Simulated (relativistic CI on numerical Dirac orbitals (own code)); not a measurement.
```
atom Mn  Z=25  charge=5  electrons=20
nucleus A=55  rms_radius_fm=3.7057
hamiltonian dirac-coulomb  breit=on  qed=on  c_scale=1
orbitals kli  potential=per-configuration
slater_scale 0.7
correlation none
mixing on
configurations
  [Ar] 3d2
  [Ne] 3s2 3p5 3d3
end
absorption M2,3 T=10 lorentz=0.8 gauss=0.3
crystal_field Oh 10Dq=57600
```

Multiplet model: relativistic Dirac–Coulomb–Breit theory, one configuration a step, Slater integrals scaled by 0.7, 10 K, Voigt broadening (Lorentzian 0.8 eV, Gaussian 0.3 eV full widths), computed with a radial Dirac CI code. Dichroism is for the ground state at zero temperature, magnetised by an exchange field of 10 meV on Sz (linear: z less the mean of x and y).

The M₂,₃ X-ray absorption spectrum that results, with the strongest transitions as sticks:

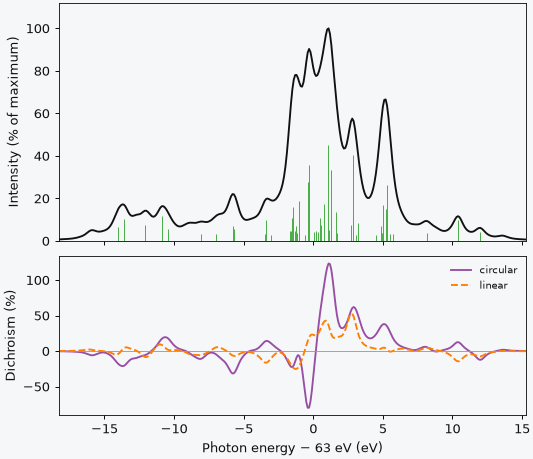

The main maxima lie at 49.3 eV (17), 51.0 eV (14), 52.2 eV (16), 57.2 eV (22), 59.7 eV (20), 61.8 eV (78), 62.7 eV (90), 64.1 eV (100), 65.8 eV (58), 68.2 eV (67), 71.1 eV (9) and 73.4 eV (12), heights in % of the largest; the centroid is at 62.6 eV. The ground state has S = 1.00. The circular dichroism (Δm = −1 less Δm = +1) is largest at 64.1 eV, 123 % of the isotropic maximum. The magnetised ground state has ⟨Lz⟩ = 1.20 and ⟨Sz⟩ = −1.00.

Known limits: free-ion energies, so absolute edge positions are off by a few eV from solids; core and valence shell share one n, so the strongest features autoionise and are far broader and can lie several eV off in experiment.
